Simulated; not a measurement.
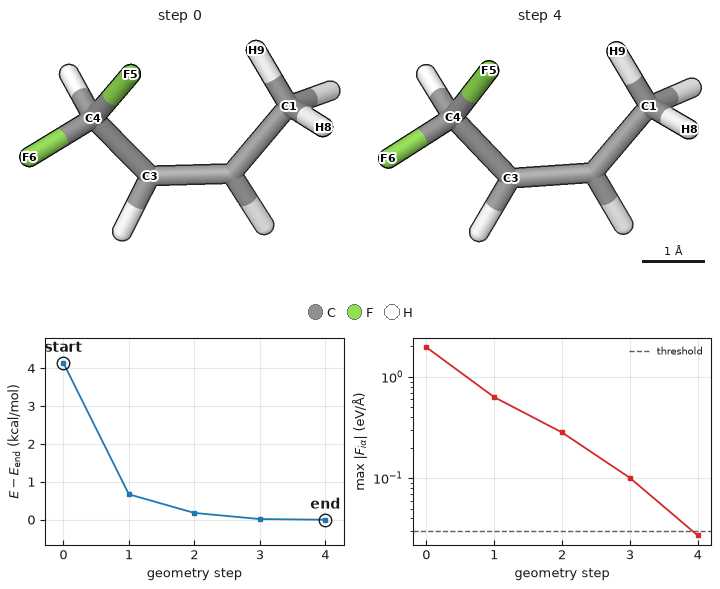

First and last geometry of a relaxation of C4H6F2 (coarse preliminary run), with the history of the run. A stick model, seen at a tilt.

The start comes from a force field.

These are results of an electronic-structure code, RKS PBE-D4/def2-SVP, not measurements. Settings: force threshold 0.03 eV/Å; at most 200 steps.

Q: Read the history and describe the run.

A: It converged. The energy falls by 4.14 kcal/mol in 4 geometry steps. Largest force component: 2 eV/Å at the start, 0.027 eV/Å at the end. The largest move after the best rigid fit is that of an H atom, 0.12 Å. By element the largest moves are H 0.12 Å, F 0.07 Å, C 0.06 Å. Near-neighbour distances that change, for instance: C–H 1.075 → 1.112 Å, C–C 1.533 → 1.499 Å, C–H 1.133 → 1.106 Å, C–F 1.351 → 1.372 Å. Bond angles that change, for instance: H–C–H 111.5° → 105.9°, C–C–H 106.1° → 110.3°, C–C–H 109.0° → 112.7°.

A run of the calculation behind this (12 atoms in its input) took 7.5 s of wall time on 4 threads of Intel Xeon Platinum 8259CL. The host was shared, so the time is rough. The program was a development build.
